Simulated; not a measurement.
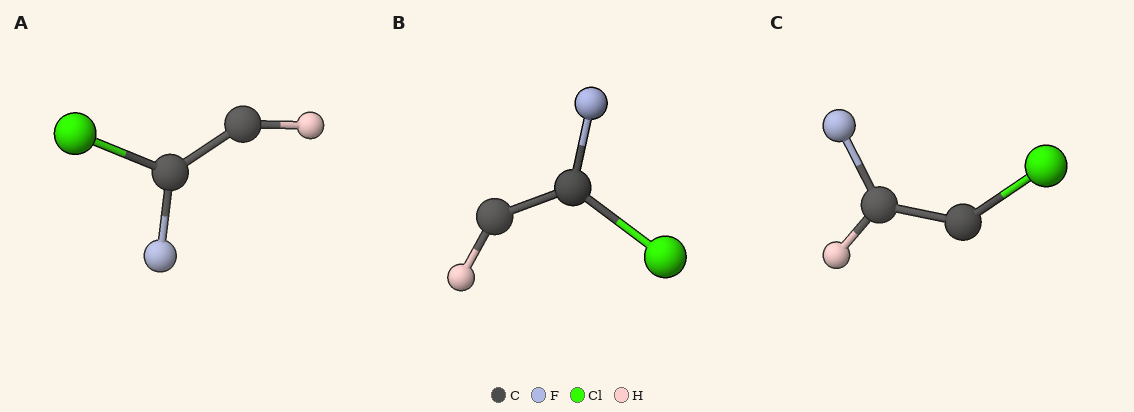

3 stationary structures of one formula. Charge 0, doublet. Geometries: PBE-D4/def2-SVP. Electronic energies: PBE-D4/def2-SVP, without zero-point energy. No frequency run is at hand to confirm each as a minimum.

Which structure is the most stable?

Answer. C is lowest (Cs); B lies 0.087 eV above it (Cs), A lies 0.135 eV above it (Cs).

Time and hardware: 3 timed runs behind this (inputs of 5 atoms) took 11 to 21 s of wall time each, on 2 threads of Arm Neoverse V2. The hosts were shared, so the times are rough. The program was a development build.
